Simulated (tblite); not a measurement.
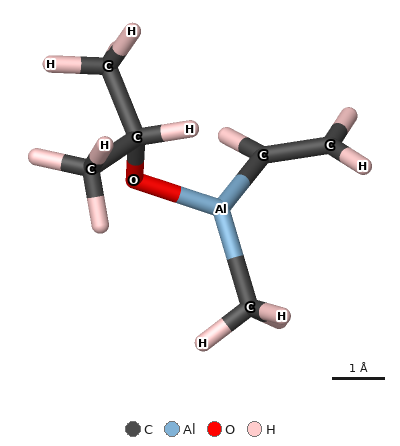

**Figure 1.** The starting structure (stick view, seen at a tilt). Sticks mark near contacts.

**Geometry relaxation of C$_{6}$H$_{13}$AlO**

The run: geometry relaxation of C$_{6}$H$_{13}$AlO. Method and program: GFN2-xTB geometry optimisation, gas phase (tblite 0.8.0).

It belongs to a series of runs on one base structure; here: H on Al replaced by OiPr.

Log
```
step      E/eV     max force
  0    -668.29050    2.720
  1    -668.60678    1.923
  2    -668.83373    1.933
  3    -668.93704    1.278
  4    -669.03496    0.645
  5    -669.07460    0.560
  6    -669.11903    0.454
  7    -669.15171    0.398
  8    -669.17796    0.349
  9    -669.20105    0.352
 10    -669.22808    0.342
 11    -669.26236    0.499
 12    -669.30041    0.478
 13    -669.33418    0.380
 14    -669.35754    0.343
 15    -669.37486    0.331
 16    -669.39329    0.353
 17    -669.41272    0.313
 18    -669.43109    0.260
 19    -669.44696    0.280
 20    -669.46038    0.266
 21    -669.47266    0.241
 22    -669.48619    0.229
 23    -669.50118    0.257
 24    -669.51442    0.301
 25    -669.52397    0.260
 26    -669.53118    0.194
 27    -669.53704    0.256
 28    -669.54421    0.273
 29    -669.55640    0.251
 30    -669.56793    0.223
 31    -669.57574    0.204
 32    -669.58261    0.180
 33    -669.59115    0.180
 34    -669.59992    0.185
 35    -669.60623    0.217
 36    -669.61140    0.252
 37    -669.61711    0.227
 38    -669.62571    0.190
 39    -669.63638    0.203
 40    -669.64387    0.239
 41    -669.65127    0.195
 42    -669.65742    0.157
 43    -669.66338    0.208
 44    -669.67059    0.355
 45    -669.67869    0.357
 46    -669.69331    0.270
 47    -669.69967    0.252
 48    -669.70617    0.226
 49    -669.71486    0.186
 50    -669.71968    0.200
 51    -669.72668    0.180
 52    -669.73136    0.204
 53    -669.73535    0.144
 54    -669.73907    0.140
 55    -669.74372    0.148
 56    -669.74799    0.178
 57    -669.75302    0.130
 58    -669.75685    0.109
 59    -669.75959    0.093
 60    -669.76172    0.110
 61    -669.76351    0.088
 62    -669.76539    0.109
 63    -669.76722    0.099
 64    -669.76893    0.074
 65    -669.76976    0.061
 66    -669.77059    0.060
 67    -669.77127    0.065
 68    -669.77214    0.062
 69    -669.77304    0.071
 70    -669.77399    0.068
 71    -669.77493    0.067
 72    -669.77588    0.074
 73    -669.77682    0.076
 74    -669.77785    0.082
 75    -669.77914    0.086
 76    -669.78089    0.100
 77    -669.78306    0.117
 78    -669.78547    0.103
 79    -669.78775    0.136
 80    -669.78988    0.152
 81    -669.79212    0.119
 82    -669.79501    0.119
 83    -669.79729    0.127
 84    -669.79977    0.148
 85    -669.80282    0.163
 86    -669.80602    0.196
 87    -669.80926    0.251
 88    -669.81313    0.149
 89    -669.81636    0.131
 90    -669.81797    0.099
 91    -669.81937    0.168
 92    -669.82095    0.100
 93    -669.82293    0.083
 94    -669.82420    0.154
 95    -669.82466    0.204
 96    -669.82602    0.081
 97    -669.82659    0.072
 98    -669.82807    0.100
 99    -669.82908    0.124
100    -669.83028    0.157
101    -669.83133    0.149
102    -669.83281    0.113
103    -669.83450    0.075
104    -669.83628    0.086
105    -669.83760    0.084
106    -669.83884    0.108
107    -669.84023    0.108
108    -669.84178    0.079
109    -669.84359    0.081
110    -669.84413    0.082
111    -669.84472    0.053
112    -669.84511    0.044
113    -669.84542    0.059
114    -669.84574    0.060
115    -669.84611    0.063
116    -669.84656    0.062
117    -669.84709    0.054
118    -669.84769    0.040
119    -669.84837    0.049
120    -669.84909    0.069
121    -669.84835    0.189
122    -669.85005    0.041
123    -669.85037    0.035
124    -669.85073    0.028
125    -669.85081    0.024
126    -669.85106    0.029
127    -669.85112    0.023
128    -669.85118    0.015
129    -669.85122    0.013
130    -669.85128    0.014
131    -669.85132    0.013
132    -669.85137    0.015
133    -669.85143    0.015
134    -669.85151    0.017
135    -669.85160    0.022
136    -669.85168    0.025
137    -669.85174    0.022
138    -669.85179    0.013
139    -669.85184    0.013
140    -669.85188    0.015
141    -669.85191    0.017
142    -669.85195    0.018
143    -669.85200    0.015
144    -669.85205    0.018
145    -669.85210    0.024
146    -669.85216    0.024
147    -669.85222    0.022
148    -669.85233    0.020
149    -669.85247    0.022
150    -669.85261    0.022
151    -669.85269    0.015
152    -669.85273    0.013
153    -669.85276    0.013
154    -669.85278    0.012
155    -669.85279    0.009
```

Trajectory as extended XYZ (Å, eV, eV/Å), 5 of the 156 frames kept, from step=0 to step=155
```
21
Properties=species:S:1:pos:R:3:forces:R:3 step=0 energy=-668.29050
C    -3.0666    1.6392   -0.5869   -0.5550   0.5800  -0.0990
C    -2.2263    1.2541    0.3459    1.5000  -0.7990   0.5260
Al   -1.0829   -0.3751    0.1380    1.0200  -0.1680   2.2500
C    -2.0684   -2.1103   -0.0584    0.2330  -0.4410   0.5400
O     0.5689   -0.2860    0.9433   -2.3670   0.0170  -1.3400
C     1.5728    0.0534    0.0296    0.5860   0.3610   0.7050
C     2.2634    1.3548    0.4030    0.9260   1.0010  -0.0990
C     2.6389   -1.0279    0.0903   -0.3890  -0.4340  -0.0450
H    -3.1541    1.0567   -1.5035   -0.2650   0.5220   0.2030
H    -3.6591    2.5328   -0.3887   -0.2590  -0.2580  -0.6150
H    -2.0945    1.7878    1.2956   -0.2810   0.1960  -0.3830
H    -3.1358   -1.9216    0.1704    0.5060  -0.0540  -0.2950
H    -1.7177   -2.8693    0.7162   -0.2720   0.7310  -1.0860
H    -1.9786   -2.5240   -1.0726   -0.1900  -0.2800   0.3820
H     1.1646    0.2121   -0.9942   -0.0120  -0.3820   0.0310
H     3.1425    1.1744    1.0746   -0.9050   0.2390  -0.3870
H     1.5854    2.0759    0.9025    0.3840  -0.4150  -0.5460
H     2.6840    1.7549   -0.5522   -0.3510   0.1540   0.8810
H     2.0850   -1.9907    0.1594    0.8200   0.4240  -0.1900
H     3.2313   -0.8457    1.0136   -0.3160  -0.5490  -0.7790
H     3.2382   -0.9287   -0.8170    0.1890  -0.4440   0.3480
21
Properties=species:S:1:pos:R:3:forces:R:3 step=39 energy=-669.63638
C    -3.0978    1.6506   -0.3893    0.0700  -0.0490   0.0650
C    -2.2169    1.3683    0.5740   -0.0940  -0.0180  -0.0810
Al   -1.2058   -0.3422    0.2988    0.0570   0.1910   0.0410
C    -2.0291   -2.1454    0.0776   -0.0210  -0.0840   0.0200
O     0.4061   -0.1511    0.0067   -0.0700  -0.0240  -0.0510
C     1.7409    0.1056   -0.3168   -0.1370   0.0020   0.0650
C     2.2084    1.3738    0.3956    0.1370   0.0960   0.0730
C     2.6047   -1.0935    0.0674    0.0310  -0.0010  -0.0070
H    -3.3185    0.9135   -1.1507   -0.0840   0.0800  -0.0200
H    -3.6427    2.5860   -0.4743    0.0340  -0.0700   0.0760
H    -2.0426    2.1508    1.3211    0.0380  -0.1240  -0.1220
H    -3.1091   -2.1262    0.2134   -0.0860   0.0220   0.0820
H    -1.6211   -2.8720    0.7869   -0.0100   0.0340   0.0340
H    -1.8497   -2.5686   -0.9125    0.0750   0.0300  -0.1000
H     1.7928    0.2620   -1.4055   -0.0160  -0.0390   0.0410
H     2.5964    1.1232    1.3819   -0.0710   0.0800   0.0080
H     1.3663    2.0535    0.5170    0.0720  -0.0080  -0.0860
H     2.9948    1.8674   -0.1710   -0.0110  -0.0060   0.0270
H     2.0966   -2.0105   -0.2338    0.1480   0.0740  -0.0110
H     2.7445   -1.1076    1.1510    0.0000  -0.1000  -0.1730
H     3.5727   -1.0208   -0.4283   -0.0640  -0.0860   0.1210
21
Properties=species:S:1:pos:R:3:forces:R:3 step=78 energy=-669.78547
C    -3.3609    1.6744   -0.2321    0.0370  -0.0410  -0.0020
C    -2.1914    1.3726    0.3290    0.0010  -0.0220  -0.1010
Al   -1.1714   -0.3238    0.0372    0.0000   0.0440   0.0250
C    -1.9812   -2.1575    0.0810    0.0400   0.0690  -0.0080
O     0.4453   -0.1086   -0.2377   -0.0080  -0.0190   0.0250
C     1.8185    0.1134   -0.3827   -0.0680  -0.0590  -0.0160
C     2.2353    1.3561    0.4023   -0.0620  -0.0710  -0.0020
C     2.6118   -1.1054    0.0864    0.0610   0.0170   0.0190
H    -3.8916    0.9691   -0.8557   -0.0160  -0.0090   0.0560
H    -3.8534    2.6316   -0.1023    0.0130  -0.0110   0.0140
H    -1.7277    2.1639    0.9239    0.0100   0.0160   0.0030
H    -3.0451   -2.1471    0.3280    0.0520   0.0410   0.0040
H    -1.4744   -2.7591    0.8429   -0.0290  -0.0340  -0.0360
H    -1.8745   -2.6969   -0.8639    0.0300  -0.0040   0.0040
H     2.0253    0.2751   -1.4523   -0.0210   0.0230   0.0210
H     2.0284    1.1955    1.4565   -0.0230   0.0170   0.0750
H     1.6664    2.2183    0.0642    0.0250   0.0040  -0.0170
H     3.2975    1.5403    0.2751    0.0200   0.0630  -0.0350
H     2.3756   -1.9742   -0.5236   -0.0620   0.0160   0.0520
H     2.3841   -1.3234    1.1282   -0.0780  -0.0130  -0.0420
H     3.6743   -0.8973    0.0046    0.0790  -0.0260  -0.0370
21
Properties=species:S:1:pos:R:3:forces:R:3 step=116 energy=-669.84656
C    -3.4571    1.5849    0.0260    0.0120  -0.0050  -0.0070
C    -2.1325    1.4634    0.0260   -0.0220   0.0210   0.0080
Al   -1.1417   -0.2585   -0.1048    0.0000   0.0200  -0.0090
C    -1.9257   -2.0944   -0.0246    0.0070  -0.0130   0.0180
O     0.4808   -0.0738   -0.3224   -0.0090   0.0080  -0.0170
C     1.8607    0.1105   -0.3700    0.0150  -0.0340   0.0120
C     2.2429    1.3439    0.4454    0.0040  -0.0290  -0.0070
C     2.5655   -1.1378    0.1567    0.0110  -0.0100   0.0090
H    -4.1052    0.7212   -0.0265    0.0140   0.0240   0.0090
H    -3.9645    2.5415    0.0767   -0.0110  -0.0170   0.0080
H    -1.5507    2.3901    0.0794   -0.0400  -0.0450  -0.0140
H    -2.9860   -2.1067    0.2315    0.0020   0.0050  -0.0220
H    -1.4058   -2.7096    0.7165    0.0040   0.0170   0.0210
H    -1.8131   -2.6198   -0.9773   -0.0260   0.0110  -0.0270
H     2.1521    0.2709   -1.4192   -0.0140  -0.0110  -0.0130
H     1.9089    1.2107    1.4721    0.0230   0.0140   0.0140
H     1.7535    2.2218    0.0328   -0.0070   0.0230   0.0000
H     3.3191    1.4913    0.4290    0.0130   0.0150   0.0100
H     2.2544   -2.0070   -0.4170   -0.0110  -0.0040  -0.0180
H     2.2922   -1.2964    1.1972   -0.0020  -0.0020   0.0250
H     3.6433   -1.0292    0.0815    0.0340   0.0110  -0.0010
21
Properties=species:S:1:pos:R:3:forces:R:3 step=155 energy=-669.85279
C    -3.4899    1.5296    0.0818   -0.0050  -0.0040  -0.0010
C    -2.1671    1.4761   -0.0437    0.0080  -0.0020   0.0040
Al   -1.1288   -0.2201   -0.1463   -0.0030   0.0030   0.0030
C    -1.9369   -2.0456   -0.0608   -0.0030  -0.0010  -0.0010
O     0.5013   -0.0503   -0.3227   -0.0010   0.0010   0.0020
C     1.8874    0.1030   -0.3583   -0.0080  -0.0020  -0.0020
C     2.2933    1.3395    0.4418   -0.0010  -0.0030  -0.0030
C     2.5650   -1.1519    0.1893    0.0010   0.0000   0.0000
H    -4.0905    0.6329    0.1319    0.0050   0.0000   0.0010
H    -4.0449    2.4585    0.1404   -0.0040   0.0010  -0.0020
H    -1.6367    2.4311   -0.0879   -0.0010  -0.0020   0.0000
H    -3.0023   -2.0272    0.1722    0.0010  -0.0030  -0.0010
H    -1.4471   -2.6609    0.7000   -0.0020   0.0030   0.0000
H    -1.8247   -2.5846   -1.0063    0.0030   0.0050   0.0000
H     2.1869    0.2419   -1.4088   -0.0010   0.0000   0.0060
H     2.0117    1.2074    1.4844   -0.0020   0.0010   0.0000
H     1.7774    2.2139    0.0524    0.0030   0.0010  -0.0030
H     3.3662    1.4993    0.3770    0.0080  -0.0010   0.0020
H     2.2535   -2.0195   -0.3874    0.0010   0.0010   0.0010
H     2.2710   -1.3017    1.2261   -0.0010   0.0020  -0.0010
H     3.6461   -1.0547    0.1340    0.0010   0.0000  -0.0030
```

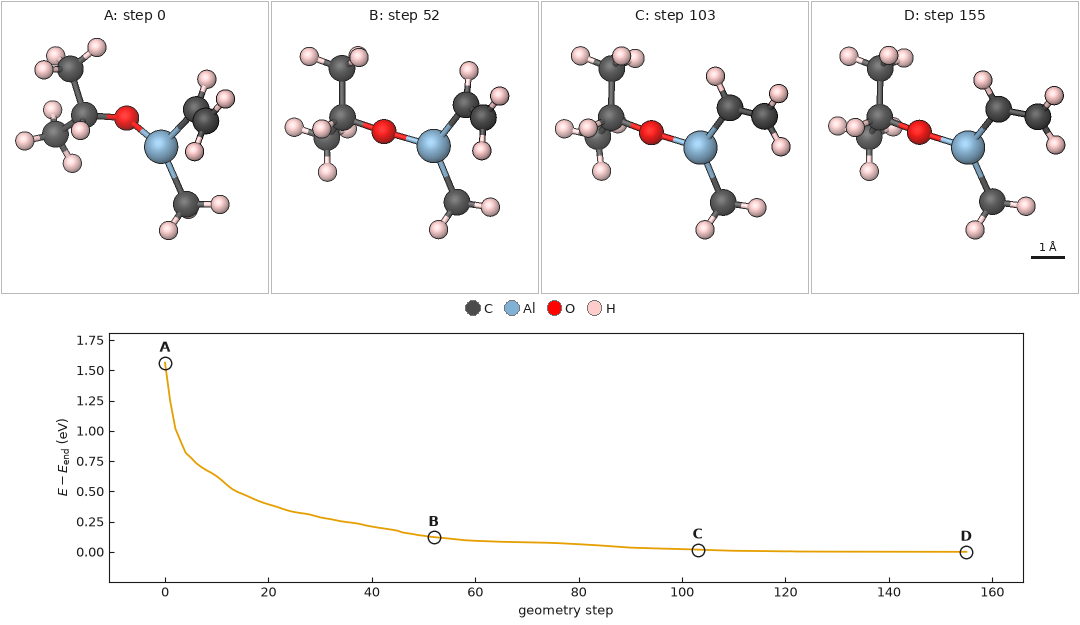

**Figure 2.** Frames of the relaxation (ball-and-stick view, seen at a tilt) above the curves, on which the letters mark them (steps are counted from 0).

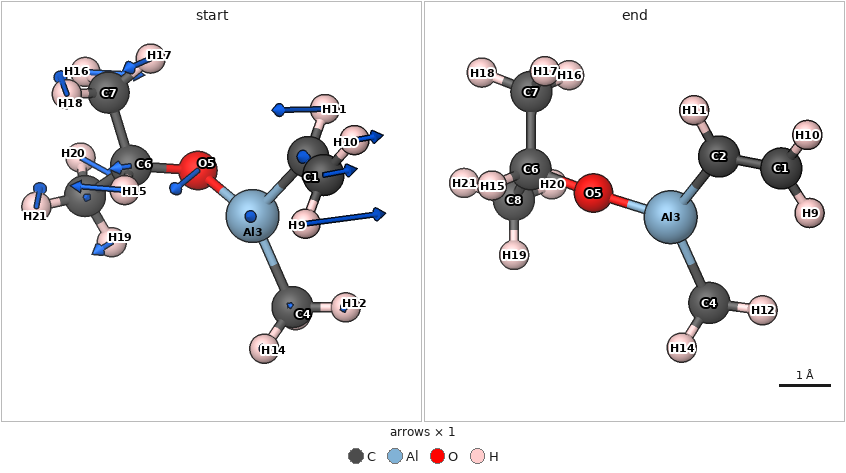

**Figure 3.** Before (left) and after (right) the relaxation, at one scale (ball-and-stick view, seen at a tilt). The blue arrows give the displacements, at true length. After 155 geometry steps the energy has fallen by 1.562 eV. The largest force component goes from 2.4 to 0.008 eV/Å. H9 moves most after the best rigid fit: 1.92 Å. By element the largest moves are H 1.92 Å, O 1.29 Å, C 0.80 Å, Al 0.33 Å. Distances before and after: Al3–O5 1.840 → 1.648 Å, C4–H13 1.140 → 1.094 Å, C7–H16 1.121 → 1.088 Å, C4–H12 1.108 → 1.091 Å. Among the angles that change: Al3–O5–C6 111.7° → 175.3°, C2–Al3–C4 115.7° → 124.4°, H9–C1–H10 123.2° → 115.1°. (Atoms are counted from 1 in the order of the input.)

The run was set up as follows.

The input
```
{"job": {"kind": "relax", "xc": "GFN2-xTB", "basis": "xTB"}, "charge": 0, "multiplicity": 1}
C     -3.066600     1.639200    -0.586900
C     -2.226300     1.254100     0.345900
Al    -1.082900    -0.375100     0.138000
C     -2.068400    -2.110300    -0.058400
O      0.568900    -0.286000     0.943300
C      1.572800     0.053400     0.029600
C      2.263400     1.354800     0.403000
C      2.638900    -1.027900     0.090300
H     -3.154100     1.056700    -1.503500
H     -3.659100     2.532800    -0.388700
H     -2.094500     1.787800     1.295600
H     -3.135800    -1.921600     0.170400
H     -1.717700    -2.869300     0.716200
H     -1.978600    -2.524000    -1.072600
H      1.164600     0.212100    -0.994200
H      3.142500     1.174400     1.074600
H      1.585400     2.075900     0.902500
H      2.684000     1.754900    -0.552200
H      2.085000    -1.990700     0.159400
H      3.231300    -0.845700     1.013600
H      3.238200    -0.928700    -0.817000
```

The first line tells a small driver script what to run in tblite; the rest is the geometry in Å.

Launched with:
```bash
OMP_NUM_THREADS=1 python <driver script> task.json out
```

Key numbers

```tsv
quantity	value
outcome	converged
total energy	−669.8528 eV
hardware	1 CPU thread, shared host
wall time	1.4 s
peak memory	0.18 GiB
```

Hardware: one thread of Arm Neoverse V1. The machine was shared with other jobs.
